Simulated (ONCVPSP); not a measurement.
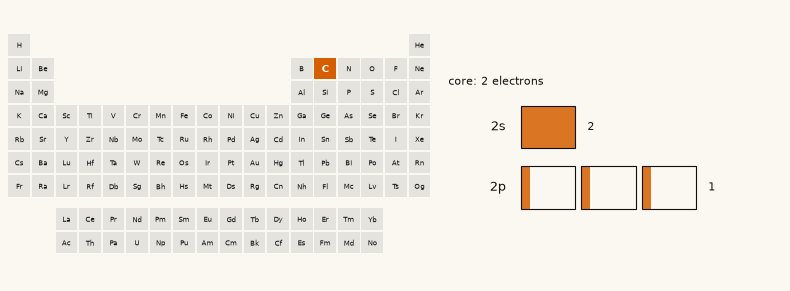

**Figure 1.** Left, the place of carbon in the periodic table; right, the valence shells of the reference configuration: a box for each of the 2l + 1 orbitals, shaded by the share of the shell that is filled, with the electron count at the right.

**Pseudopotential generation for C**

Carbon (C, Z = 6), core [He], reference valence 2s2 2p1 (an ion of charge +1), valence charge 4. Computed at this level: ONCV potential, PBEsol, non-relativistic, made with ONCVPSP 4.0.1.

## Input
```
# ATOM AND REFERENCE CONFIGURATION
# atsym  z   nc   nv     iexc    psfile
  C 6.00    1    2  -116133      upf
#
#   n    l    f
    1    0    2.00
    2    0    2.00
    2    1    1.00
#
# PSEUDOPOTENTIAL AND OPTIMIZATION
# lmax
    1
#
#   l,   rc,      ep,       ncon, nbas, qcut
    0    1.05    0.00    4    8    6.10
    1    2.65    0.00    3    7    5.00
#
# LOCAL POTENTIAL
# lloc, lpopt,  rc(5),   dvloc0
    4    5    1.00    3.00
#
# VANDERBILT-KLEINMAN-BYLANDER PROJECTORs
# l, nproj, debl
    0    3    3.90
    1    2    0.30
#
# MODEL CORE CHARGE
# icmod, fcfact, rcfact
    0    0.00    0.00
#
# LOG DERIVATIVE ANALYSIS
# epsh1, epsh2, depsh
   -2.00    5.00    0.02
#
# OUTPUT GRID
# rlmax, drl
    6.00    0.01
#
# TEST CONFIGURATIONS
# ncnf
    4
# nvcnf
#   n    l    f
    2
    2    0    2.00
    2    1    2.00
#
    2
    2    0    2.00
    2    1    0.00
#
    2
    2    0    1.00
    2    1    0.00
#
    2
    2    0    2.00
    2    1    1.50
#
```

The log's header says scalar-relativistic, as this program prints it for non-relativistic runs too.

Command:
```bash
oncvpspnr.x < C.dat > C.out
```

## Output (extracts)
```
ONCVPSP  (Optimized Norm-Conservinng Vanderbilt PSeudopotential)
scalar-relativistic version 4.0.1

#   n    l    f        energy (Ha)
    1    0    2.00    -1.0543425E+01
    2    0    2.00    -9.4101341E-01
    2    1    1.00    -6.2143768E-01

Reference configufation results
  iterations    23
  all-electron total energy (Ha)   -3.71803097D+01

Begin loop to  construct optimized pseudo wave functions
and semi-local pseudopoentials for all angular momenta

   Wellstate for l =  0  n =  4
     eigenvalue =   2.9590
     asymptotic potential =   3.4590
     half-point radius =  2.5117

   Wellstate for l =  0  n =  5
     eigenvalue =   6.8590
     asymptotic potential =   7.3590
     half-point radius =  2.3651

Calculating optimized projector #   1

 for l=   0

    Fraction of norm inside rc  0.266868
    Optimizing pswf for qcut=   6.09 a_B^-1,  ecut=  18.56 Ha
    Residual kinetic energy error=  1.42D-03 Ha

    Energy error per electron        Cutoff
         Ha          eV             Ha
         0.01000     0.27211       12.48
         0.00100     0.02721       19.99
         0.00010     0.00272      112.63
         0.00001     0.00027      153.66

Calculating optimized projector #   2

 for l=   0

    Fraction of norm inside rc  0.066151
    Optimizing pswf for qcut=   6.09 a_B^-1,  ecut=  18.56 Ha
    Residual kinetic energy error=  2.47D-03 Ha

    Energy error per electron        Cutoff
         Ha          eV             Ha
         0.01000     0.27211       14.42
         0.00100     0.02721       23.00
         0.00010     0.00272      137.64
         0.00001     0.00027      216.42

Calculating optimized projector #   3

 for l=   0

    Fraction of norm inside rc  0.041814
    Optimizing pswf for qcut=   6.09 a_B^-1,  ecut=  18.56 Ha
    Residual kinetic energy error=  1.93D-02 Ha

    Energy error per electron        Cutoff
         Ha          eV             Ha
         0.01000     0.27211       21.44
         0.00100     0.02721       93.85
         0.00010     0.00272      249.33
         0.00001     0.00027      285.53

WARNING wellstate: negative energy specified for n= 3 l=  1
WARNING scattering state with energy  0.25000000
WARNING will be used for the first projector

   Wellstate for l =  1  n =  4
     eigenvalue =   0.2500
     asymptotic potential =   0.7500
     half-point radius =  8.1963

Calculating optimized projector #   1

 for l=   1

    Fraction of norm inside rc  0.920702
    Optimizing pswf for qcut=   4.99 a_B^-1,  ecut=  12.47 Ha
    Residual kinetic energy error=  1.54D-06 Ha

    Energy error per electron        Cutoff
         Ha          eV             Ha
         0.01000     0.27211        6.68
         0.00100     0.02721        8.62
         0.00010     0.00272       10.18
         0.00001     0.00027       11.41

Calculating optimized projector #   2

 for l=   1

    Fraction of norm inside rc  0.127471
    Optimizing pswf for qcut=   4.99 a_B^-1,  ecut=  12.47 Ha
    Residual kinetic energy error=  7.36D-06 Ha

    Energy error per electron        Cutoff
         Ha          eV             Ha
         0.01000     0.27211        6.56
         0.00100     0.02721        8.89
         0.00010     0.00272       10.68
         0.00001     0.00027       12.25

Construct Vanderbilt / Kleinmman-Bylander projectors

B matrix Hermiticity error, ll=   0
   1   2   -2.6992E-08
   1   3   -4.4402E-09
   2   3    2.4510E-08

  Orthonormal projector coefficients -5.9758E+02  6.3889E+00  9.7204E-01

B matrix Hermiticity error, ll=   1
   1   2   -1.6059E-09

  Orthonormal projector coefficients -1.0043E+00 -4.4009E-01

Pseudoatom total energy   -4.893877

Diagnostic tests using Vanderbilt-Kleinman-Bylander pseudopotentials
  1 or more projectors used as specified by nproj input data

   l    rcore       rmatch      e in        delta e   norm test  slope test

   0   1.0519859   1.0839265  -0.9410134   0.0000000   1.0000000   0.9999999
   0   1.0519859   1.0839265   2.9589866  -0.0000001   1.0000000   1.0000000
   0   1.0519859   1.0839265   6.8589866   0.0000003   0.9999998   0.9999998

   1   2.6588690   2.7395980  -0.6214377  -0.0000060   0.9999746   0.9999650
   1   2.6588690   2.7395980   0.2500000  -0.0000282   1.0000183   1.0000183

 Testing for bound ghosts
   n   l    E NL Schr. Eq   E Basis Diag.   E Cutoff

       0                     -467.435615    313.19  WARNING - GHOST(-)
   1   0       -0.941013       -0.898819    313.19

   2   1       -0.621444       -0.621356     31.59

 Testing for highly-localized positive-energy ghosts
       l    <radius>/rc     E Basis Diag.   E Cutoff

       0        0.336060       72.070724    313.19  WARNING - GHOST(+)

       0        0.349053      127.109667    313.19  WARNING - GHOST(+)

Test configuration 0

   n   l     f        eae           eps        diff
   1   0  2.0000  -10.54342489
   2   0  2.0000   -0.94101341   -0.94101340    9.78D-09
   2   1  1.0000   -0.62143768   -0.62144369   -6.01D-06

    Total energies and differences
      AE_ref= -3.71803097D+01  AE_tst= -3.71803097D+01  dif=  0.00D+00
      PS_ref= -4.89387724D+00  PS_tst= -4.89387724D+00  dif= -1.78D-15
      PSP excitation error=  1.78D-15

Test configuration 1

   n   l     f        eae           eps        diff
   1   0  2.0000   -9.99301623
   2   0  2.0000   -0.50113626   -0.50153488   -3.99D-04
   2   1  2.0000   -0.19244573   -0.19885222   -6.41D-03

    Total energies and differences
      AE_ref= -3.71803097D+01  AE_tst= -3.75769216D+01  dif= -3.97D-01
      PS_ref= -4.89387724D+00  PS_tst= -5.29556186D+00  dif= -4.02D-01
      PSP excitation error=  5.07D-03

Test configuration 2

   n   l     f        eae           eps        diff
   1   0  2.0000  -11.28167380
   2   0  2.0000   -1.47586036   -1.45758291    1.83D-02

    Total energies and differences
      AE_ref= -3.71803097D+01  AE_tst= -3.62975206D+01  dif=  8.83D-01
      PS_ref= -4.89387724D+00  PS_tst= -4.02586105D+00  dif=  8.68D-01
      PSP excitation error=  1.48D-02

Test configuration 3

   n   l     f        eae           eps        diff
   1   0  2.0000  -12.13654725
   2   0  1.0000   -2.05091473   -2.02435958    2.66D-02

    Total energies and differences
      AE_ref= -3.71803097D+01  AE_tst= -3.45356656D+01  dif=  2.64D+00
      PS_ref= -4.89387724D+00  PS_tst= -2.28610117D+00  dif=  2.61D+00
      PSP excitation error=  3.69D-02

Test configuration 4

   n   l     f        eae           eps        diff
   1   0  2.0000  -10.24309488
   2   0  2.0000   -0.70726382   -0.70916486   -1.90D-03
   2   1  1.5000   -0.39147018   -0.39747803   -6.01D-03

    Total energies and differences
      AE_ref= -3.71803097D+01  AE_tst= -3.74323352D+01  dif= -2.52D-01
      PS_ref= -4.89387724D+00  PS_tst= -5.14767675D+00  dif= -2.54D-01
      PSP excitation error=  1.77D-03
```

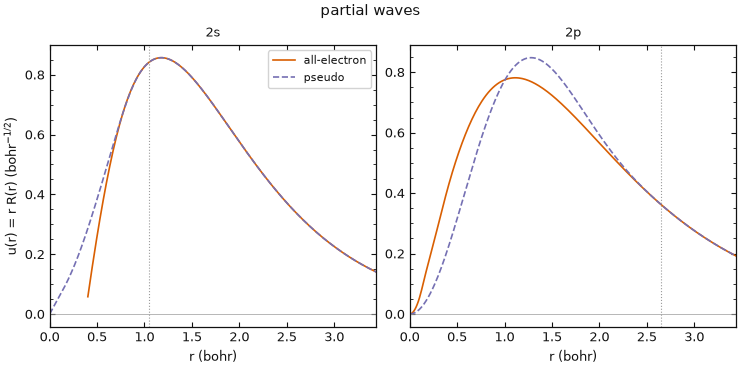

**Figure 2.** Pseudo-waves (dashed) against the all-electron radial functions (solid). Dotted lines mark the matching radii. The innermost oscillations of some all-electron curves aren't drawn. Pseudo-waves: 2s has no node; 2p has no node.

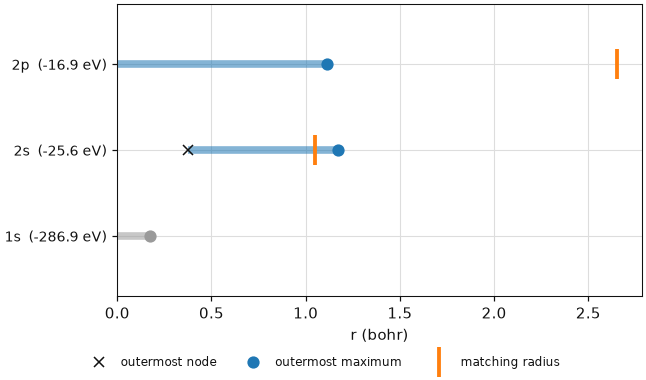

**Figure 3.** Outer shells of the all-electron reference atom: each bar runs from the outermost node (or the nucleus) to the outermost maximum of u(r); the tick is the radius chosen for the pseudo-wave. Shells without a tick have no pseudo-wave of their own. Levels, nodes and maxima are from ld1.x, non-relativistic.

- Radii against the shells: 2s: 1.05 bohr, between node and maximum; 2p: 2.65 bohr, outside the maximum.

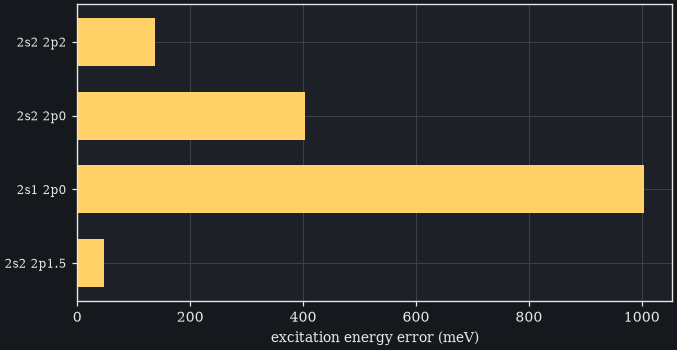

**Figure 4.** Errors, all-electron minus pseudo, of the energies of valence configurations relative to the unpolarised reference 2s2 2p1.

- Worst configuration: 2s1 2p0 (charge +3): the error is +1004 meV on an all-electron energy of +71.97 eV relative to the reference, or 1.4 %.
- Errors in meV: 2s2 2p2: +138; 2s2 2p0: +403; 2s1 2p0: +1004; 2s2 2p1.5: +48.
- Configurations within 10 meV and within 50 meV: 0 and 1 of 4. The potential isn't sound: its ghost test gives GHOST(-) flagged for s at -12719.6 eV; no localised positive-energy state flagged (flags above 300 eV left out).

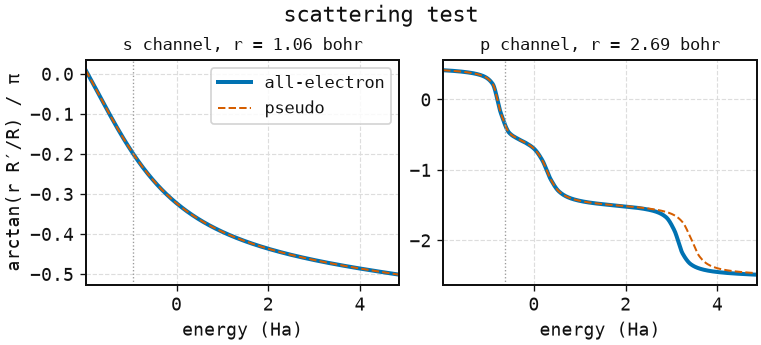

**Figure 5.** Unwrapped phase arctan(r R′/R) in units of π against energy, all-electron (solid) and pseudo (dashed); the pseudo phase is matched to the all-electron one at the reference energy. Here R(r) is the radial function. The dotted line marks the reference energy of the channel. Not drawn: d: not judged; f: not judged.

- Range over which the phases agree within 0.05 rad: s: over the whole range drawn; p: up to about 2.5 Ha.
- Poles, where the radial function vanishes at the test radius: s: all-electron at 4.7 Ha, pseudo at 4.7 Ha; p: all-electron at -0.5 and 1.7 Ha, pseudo at -0.5 and 1.7 Ha.

## Results in brief

- outcome: generated, with a ghost state
- cutoffs needed: 20 Ha and 113 Ha (the cutoffs at which the residual kinetic energy of the hardest occupied pseudo-wave falls to 1 and 0.1 mHa per electron)
- ghost test: GHOST(-) flagged for s at -12719.6 eV; no localised positive-energy state flagged (flags above 300 eV left out)
- largest excitation error: +1004 meV (all-electron minus pseudo) for 2s1 2p0, out of 4 test configurations
- range over which the phases arctan(r R′/R) at the test radius agree within 0.05 rad (a looser test near the poles than one of phase shifts): s: over the whole range computed; p: up to about 2.5 Ha; d: not judged, local potential alone; f: not judged, local potential alone
- hardware: 1 CPU thread, shared host
- wall time: 3.4 s

## Notes

The potential has a bound ghost state, so it can't be used as it stands. An excitation error of 1004 meV in its own tests makes this a poorly transferable potential. Warnings of the program, in the generation or the tests: wellstate: negative energy specified for n= 3 l= 1.
